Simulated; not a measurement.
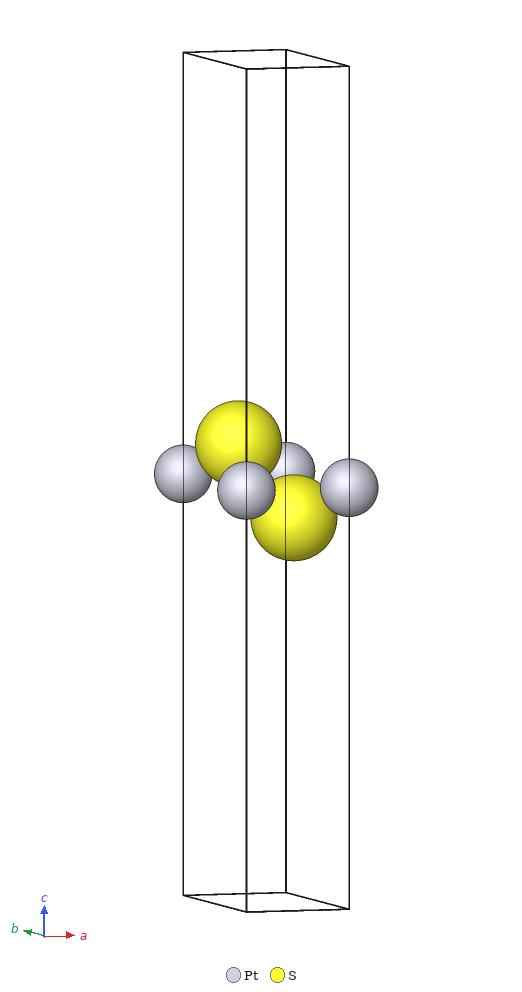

Structure drawing (space-filling), viewed from the side at a slight tilt. Atoms at the boundary of the simulation cell (the box) are drawn once for each face, edge or corner they touch.

PtS$_{2}$, a = 3.57 Å, b = 3.57 Å, c = 29.68 Å, α = 90.00°, β = 90.00°, γ = 120.00°.

Level of theory and settings: DFT, HSE06, plane waves, PAW, plane waves up to 420 eV, a 6×6×1 mesh of k-points, no spin polarisation.

> Metal or not?

A semiconductor at this level, with a gap of 2.59 eV, indirect; the smallest direct gap is 2.70 eV.

Provenance: a structure type filled with these elements by a generator (whether the compound takes this form wasn't checked). The cell was then strained or its atoms displaced on purpose. The program was used for an electronic-structure calculation on it.

The HSE06 single point behind this (3 atoms in its input) took 23 s of wall time on one NVIDIA H100 GPU, with 2 threads of AMD EPYC 7R13 (Zen 3). The host was shared, so the time is rough. The program was a development build.
